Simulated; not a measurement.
## Electronic structure of Br$_{3}$HOTi (SMILES [OH][Ti]([Br])([Br])[Br]) in real space

Input file:

```
crystal:
  periodic: [false, false, false]
  atoms:
    - {symbol: O, position_ang: [-0.645070, 0.430747, 1.163552]}
    - {symbol: Ti, position_ang: [0.229785, -0.170180, -0.216211]}
    - {symbol: Br, position_ang: [1.987518, -1.529167, 0.499374]}
    - {symbol: Br, position_ang: [-1.226345, -1.387477, -1.572847]}
    - {symbol: Br, position_ang: [1.056757, 1.634761, -1.441283]}
    - {symbol: H, position_ang: [-1.360547, 0.957315, 1.521214]}
basis:
  gaussian: {orbitals: def2-TZVPP}
hamiltonian: {xc: pbe0, dispersion: d4}
output: {orbitals: {seedname: orbitals}}
```

Launched as:

```sh
dft run in.yaml --threads 4 --pin off --events-out ev --progress --plain --max-ram 11315MiB
```

Geometry: PBE0-D4/def2-TZVP.

Method: RKS PBE0-D4/def2-TZVPP.

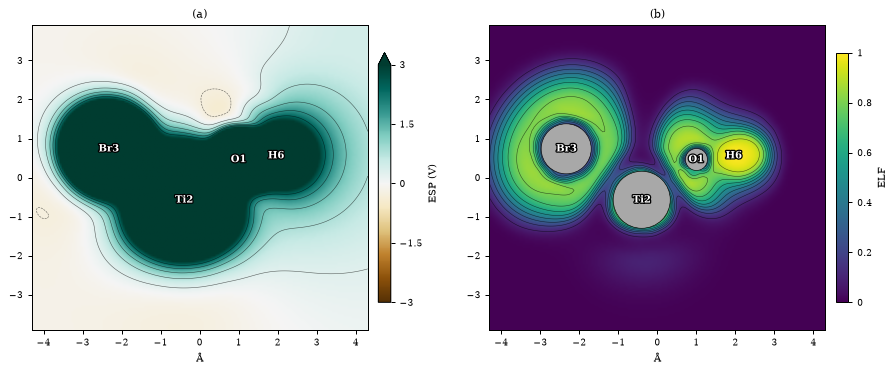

Figure 1. (a) electrostatic potential; (b) ELF on the plane of atoms Ti2, O1 and H6. Grey discs cover the atomic cores in the ELF map.

> What does the map show?

The plane passes through O, Ti, Br and H nuclei. Ti–O (1.74 Å): the ELF peaks at about 0.80 in the valence shell of O, 0.5 Å from its nucleus, and drops to about 0.25 between the two atoms. Ti–Br (2.33 Å): the ELF peaks at about 0.75 in the valence shell of Br, 1.0 Å from its nucleus, and is about 0.55 at the midpoint. O–H (0.96 Å): the ELF climbs to about 1 towards the hydrogen, as it does in any bond to H (an ordinary covalent bond to hydrogen). In this plane, outside the dense part of the molecule, the potential is most negative (−0.4 V) near O1.

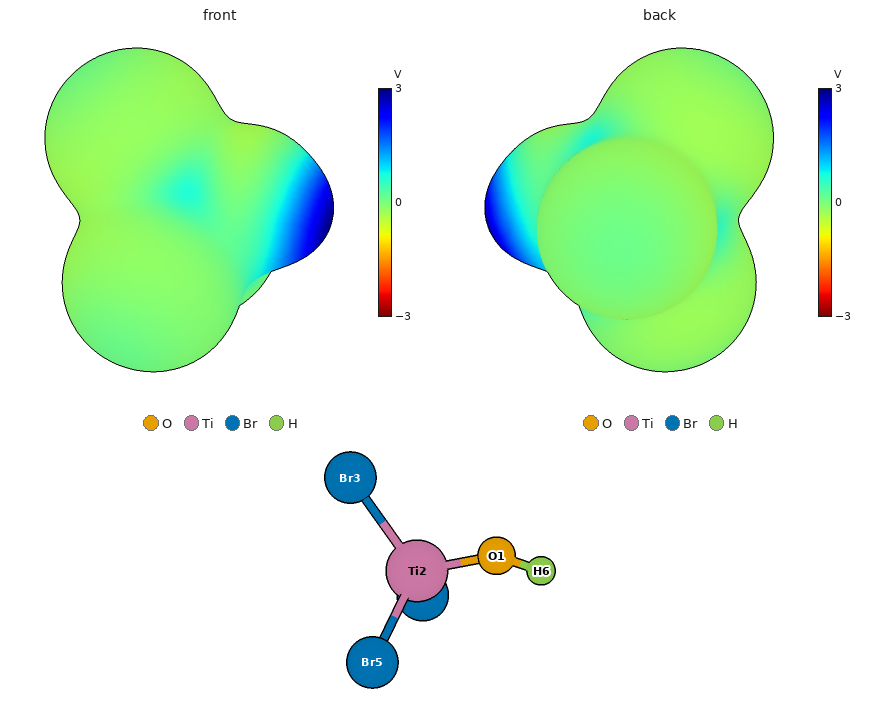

Figure 2. The electrostatic potential painted on the density surface at 0.001 e/bohr³, seen from the front and from behind; red is negative and blue positive. The bare structure is drawn below in the same view.

> Where is the surface potential most negative and most positive?

The most negative region (about −0.3 V) lies over O1, Br3, Br4 and Br5, the most positive (about +2.8 V) over H6.

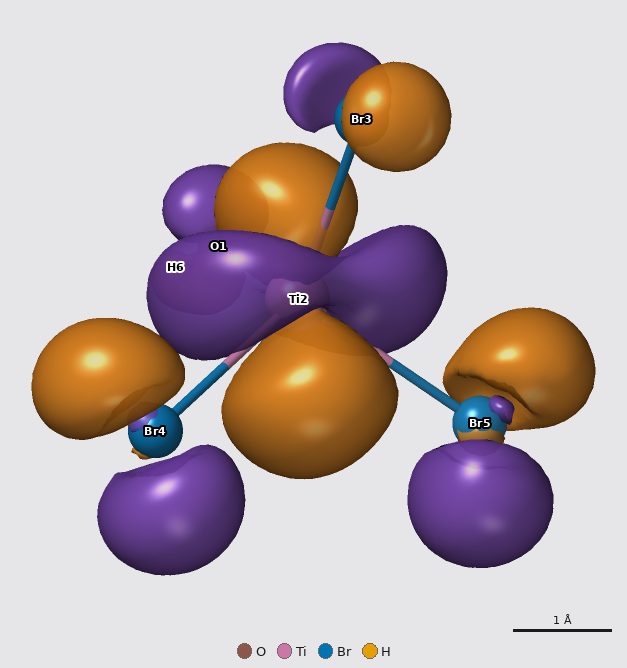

Figure 3. The LUMO at ±0.08 Å⁻³ᐟ² (orange and purple are the two phases), seen at an oblique angle.

> Describe this orbital and give its energy.

By Hirshfeld shares it lies mainly on Ti2 (about 70 %), Br4 (about 10 %) and Br5 (about 10 %). Its energy is −3.31 eV.

The PBE0-D4/def2-TZVPP single point behind this (6 atoms in its input) took 7 s on 4 threads of Arm Neoverse V2. The host was shared, and the program was a development build.
